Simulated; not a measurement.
## Ligand exchange: GaH2Cl + C4H10O → GaH2(OH) + C4H9Cl

Gas-phase species: GaH2Cl `[Cl][GaH2]`, singlet; C4H10O (1-butanol) `CCCCO`, singlet; GaH2(OH), singlet; C4H9Cl (1-chlorobutane) `CCCCCl`, singlet. The partners trade Cl for OH: Ga–Cl and C–OH bonds give way to Ga–OH and C–Cl.

Shapes, held fixed at every level: PBE0-D4/def2-TZVP. Flexible molecules stand in one conformer, not always the lowest. Programs: an electronic-structure code. The zero-point and thermal change to 298 K, harmonic and unscaled (PBE0-D4/def2-TZVP), is -3.3 kJ/mol.

```json
{"level": "HF/def2-SVP", "kind": "Hartree–Fock", "ΔH(298 K) (kJ/mol)": "+66.2", "less CCSD(T)/def2-TZVPP": "+39.6"}
{"level": "PBE-D4/def2-TZVPP", "kind": "GGA", "ΔH(298 K) (kJ/mol)": "+26.2", "less CCSD(T)/def2-TZVPP": "-0.4"}
{"level": "r2SCAN0-D4/def2-TZVPP", "kind": "global hybrid", "ΔH(298 K) (kJ/mol)": "+34.8", "less CCSD(T)/def2-TZVPP": "+8.2"}
{"level": "wB97M-V/def2-TZVPP", "kind": "range-separated hybrid", "ΔH(298 K) (kJ/mol)": "+31.0", "less CCSD(T)/def2-TZVPP": "+4.4"}
{"level": "wB97X-V/def2-TZVPP", "kind": "range-separated hybrid", "ΔH(298 K) (kJ/mol)": "+31.2", "less CCSD(T)/def2-TZVPP": "+4.6"}
{"level": "MP2/def2-TZVPP", "kind": "perturbation theory", "ΔH(298 K) (kJ/mol)": "+20.3", "less CCSD(T)/def2-TZVPP": "-6.3"}
{"level": "CCSD(T)/def2-SVP", "kind": "coupled cluster or CI", "ΔH(298 K) (kJ/mol)": "+40.0", "less CCSD(T)/def2-TZVPP": "+13.4"}
{"level": "CCSD(T)/def2-TZVPP", "kind": "coupled cluster or CI", "ΔH(298 K) (kJ/mol)": "+26.6", "less CCSD(T)/def2-TZVPP": "0.0"}
```

The highest level, CCSD(T)/def2-TZVPP, gives ΔH(298 K) = +26.6 kJ/mol; the levels span +20.3 to +66.2. The column of differences is taken from that level and isn't an error. No measured value is set beside it here. Relativity is left out for Ga. Outer-core shells of Ga are correlated, in sets that cover them unevenly.

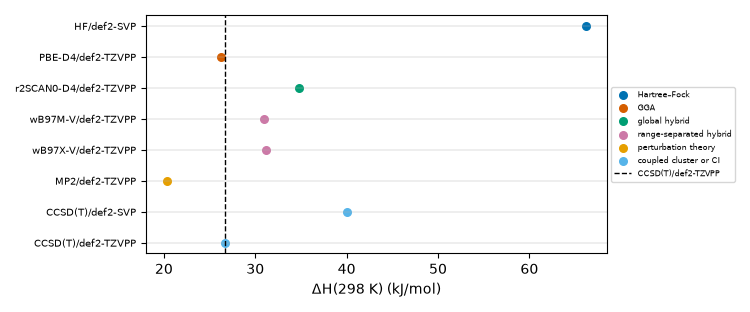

The values of the table, level by level.

Timing: 28 timed runs behind this (inputs of 4 to 15 atoms) took 0.35 s to 16 min of wall time each (median 4.3 s), on 2 to 4 threads of various Arm Neoverse and Intel Xeon processors (where recorded). For example: PBE-D4/def2-TZVPP single point (4 runs), 0.5 to 3.2 s each; r2SCAN0-D4/def2-TZVPP single point (4 runs), 1.3 to 6 s each; wB97M-V/def2-TZVPP single point (4 runs), 2.2 to 14 s each; PBE0-D4/def2-TZVP vibrational analysis (4 runs), 6 s to 3.7 min each. Each time covers all that its run computed. Some hosts were shared with other jobs. The program was a development build.
